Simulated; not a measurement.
**A correction line for B3LYP-D4/def2-TZVPP: atomisation enthalpy at 298 K**

The atomisation enthalpy at 298 K in kJ/mol of 7 molecular compounds of Si: x at B3LYP-D4/def2-TZVPP, y from tabulated heats of molecules and atoms (CRC Handbook of Chemistry and Physics, NIST-JANAF tables). Shapes, held fixed at every level: PBE0-D4/def2-TZVP. Computed values hold a harmonic thermal term (PBE0-D4/def2-TZVP) and the atoms' spin-orbit lowering. Programs: an electronic-structure code.

| molecule | x (kJ/mol) | y (kJ/mol) |
| --- | --- | --- |
| SiH2Br2 (dibromosilane) | 1283 | 1300 |
| SiH2Cl2 (dichlorosilane (DCS)) | 1422 | 1449 |
| SiH3(SiH3) (disilane) | 2148 | 2128 |
| SiF4 (silicon tetrafluoride) | 2314 | ? |
| Si(CH3)Cl3 (methyltrichlorosilane) | 2720 | 2714 |
| Si(CH3)F3 (methyltrifluorosilane) | 3295 | 3292 |
| Si(CH3)3Cl (chlorotrimethylsilane) | 5023 | 5037 |

Q: Fit y = c + s·x to the known rows and predict y for SiF4.

A: 
1. Means of the 6 rows: x = 2648.50, y = 2653.3.
2. Σ(Δx)² = 9680718, Σ(Δx·Δy) = 9665273, so the slope is 9665273/9680718 = 0.9984.
3. Intercept: 2653.3 − (0.9984) × 2648.50 = 9.0. The largest residual of the fit is 26.
4. SiF4: 9.0 + 0.9984 × 2314 = 2319 kJ/mol.

The tabulated heats give 2382 kJ/mol, so the prediction is off by -63 kJ/mol, more than the largest residual. Uncorrected, B3LYP-D4/def2-TZVPP misses it by -68 kJ/mol, and the other rows by 14 on average. With references in doubt, neither the misses nor the line can be laid on the level alone. Left out in turn, the other rows are missed by 25 kJ/mol on average, worse than no correction. The heats of SiH2Cl2, Si(CH3)3Cl come from older tables and can be uncertain by 10 kJ/mol or more. The molecules' own spin-orbit binding is left out, so errors for heavy halides read too negative. The tabulated values of SiH2Br2, SiH3(SiH3), Si(CH3)Cl3, Si(CH3)F3 are in doubt (older tables, estimates, or at odds with other calculations) and kept here. Relativity is left out for Br.

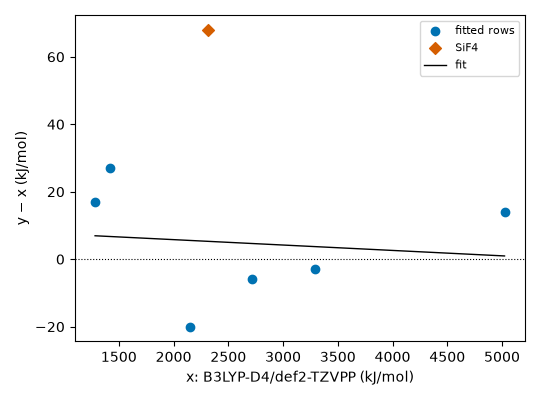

The correction y − x against x, with the fitted line and the withheld molecule.

Wall times with 5 to 14 atoms in the input: B3LYP-D4/def2-TZVPP single point (7 runs), 1.3 to 8 s each; PBE0-D4/def2-TZVP vibrational analysis (7 runs), 20 s to 4.7 min each. They ran on 2 to 4 threads of Arm Neoverse V1 or Arm Neoverse V2 (where recorded). Launch command of the longest: `dft run in.yaml --threads 4 --pin off --events-out ev --progress --plain --max-ram 10444MiB`. The times give a sense of scale, and aren't a controlled comparison. Some hosts were shared, so the times are rough. The program was a development build.
